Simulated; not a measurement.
# F2H2Si: the cost of one run

Method: RKS CAM-B3LYP/def2-SVP.

### 1 The starting structure

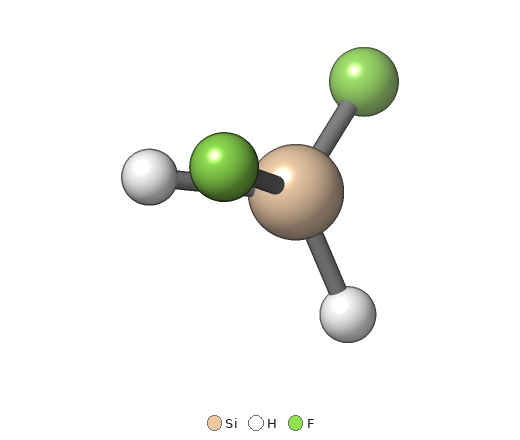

The starting structure, seen from a free direction (silicon light orange, hydrogen white, fluorine green).

As a file:

```xyz
5

Si    0.0000    0.0000    0.0000
H     0.8854    0.0000    1.4041
F     1.7331    0.0000    0.4480
F    -0.7489    1.2974   -0.5295
H    -0.6877   -1.1914   -0.4862
```

### 2 Pulling towards end A

Springs on the bonds that form and break draw the guess towards this end; the thresholds are loose.

Contents of input.yaml:

```yaml
crystal:
  periodic: [false, false, false]
  atoms:
    - { symbol: Si, position_ang: [0.0, 0.0, 0.0] }
    - { symbol: H, position_ang: [0.8854, 0.0, 1.4041] }
    - { symbol: F, position_ang: [1.7331, 0.0, 0.448] }
    - { symbol: F, position_ang: [-0.7489, 1.2974, -0.5295] }
    - { symbol: H, position_ang: [-0.6877, -1.1914, -0.4862] }
basis:
  gaussian: { orbitals: def2-SVP }
hamiltonian:
  xc: cam_b3lyp
relax:
  f_tol: 0.15
  max_steps: 25
  restrain:
    - { distance: [1, 2], at: 2.12, k: 30.0 }
    - { distance: [0, 1], at: 1.46, k: 30.0 }
    - { distance: [0, 2], at: 1.59, k: 30.0 }
```

Started as:

```console
$ dft run input.yaml --threads 1 --pin off --max-ram 2048MiB --backend cpu --events-out ev --progress --plain --runs-dir out
```

Q: Estimate wall time and peak memory on 1 thread of Arm Neoverse V1, shared host.

About 9.2 s, with a peak of 0.11 GiB.
